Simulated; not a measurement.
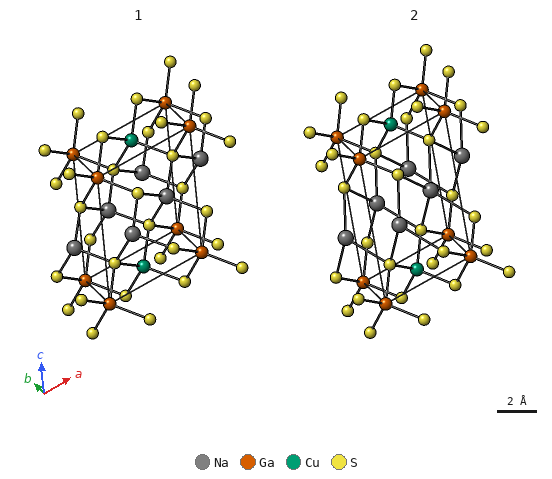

Two geometries of a crystal of Na₂GaCuS₄ (a generated structure, set up in I-42m), drawn at one scale. One is the start of a relaxation, the other its converged end. A ball-and-stick model of the cell of the calculation, seen slightly off an axis.

Level of theory: DFT, PAW plane waves, r2SCAN+U. (plane-wave cutoff 500 eV; k-point mesh 5 × 5 × 5; occupations fermi dirac; smearing width 0.0306 eV; collinear spin; U = 6.26 eV on Cu d; cell and atoms relaxed; force threshold 0.03 eV/Å; at most 40 steps)

Which of the two is the end point?

Answer. Structure 2 is the relaxed one. The start is a swapped structure. The energy falls by 2.322 eV per cell of the calculation in 12 accepted moves (14 points after the start). Largest force component: 2.7 eV/Å at the start, 0.0005 eV/Å at the end. The pressure goes from 3.84 to 0.00 GPa. At 2 points the geometry stayed and the basis and grid were re-selected for the new cell (energy shift of 11.1 meV per cell of the calculation at most each time). The largest moves relative to the cell, 0.36 Å, are those of S atoms. Cu and Na and Ga stay in place. The volume changes by +5.9 %, with a = b 5.555 → 5.121 Å (−7.8 %), c 6.745 → 7.733 Å (+14.6 %), α 65.7° → 70.7°, β 65.7° → 70.7°. Near-neighbour distances that change, for instance: Na–S 2.386 → 2.731 Å, Cu–S 2.429 → 2.267 Å, Ga–S 2.379 → 2.276 Å. Among the angles between lasting bonds that change: S–Na–S 110.8° → 83.1°, Na–S–Na 110.8° → 83.1°, S–Na–S 108.8° → 124.1°. The space group stays I-42m (No. 121). Cost: 11 min on 2 threads of Intel(R) Xeon(R) 6975P-C (Granite Rapids), with other jobs on the host, peak memory 1.2 GiB.
